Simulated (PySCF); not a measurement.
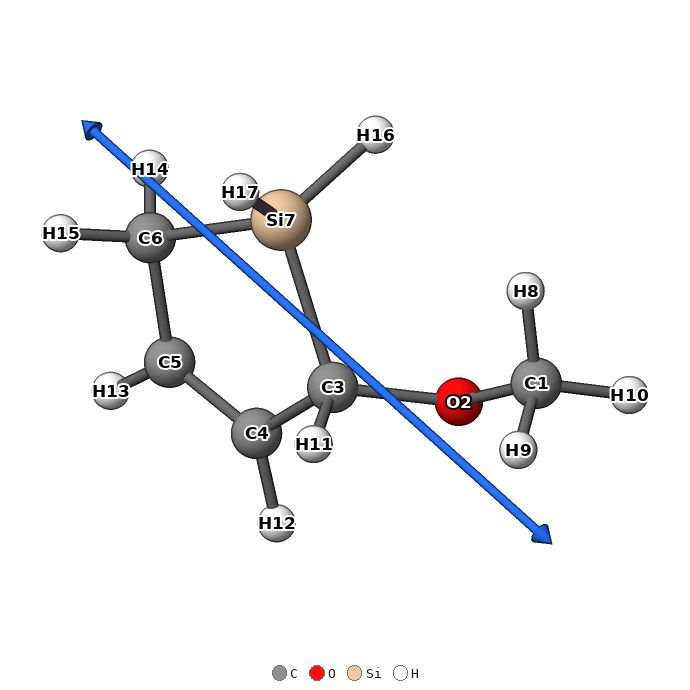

The double arrow shows the direction of the transition dipole to excited singlet state 4 (its length means nothing). The geometry was computed by an optimisation with GFN2-xTB. No frequency run is at hand to confirm it as a minimum. Properties computed with TDDFT ωB97X-D/def2-SVPD, vertical, gas phase, core orbitals frozen in the response (PySCF 2.14.0).

> How is the transition polarised?

Nearly parallel to the C4–C5 bond.

> Where does the transition lie, and how strong is it?

7.26 eV (171 nm), oscillator strength 0.14, mainly HOMO−1 → LUMO (weight 0.67); transition dipole 2.28 D.

The geometry is semi-empirical. Around Si such bond lengths and angles can be off by a tenth of an ångström or more and by several degrees, and values that hang on the shape move with them.

Run time: the TDDFT wB97X-D/def2-SVPD run behind this (17 atoms in its input) took 59 s of wall time on one thread of Arm Neoverse V2, with a peak memory of 0.95 GiB. The host was shared, so the time is rough.
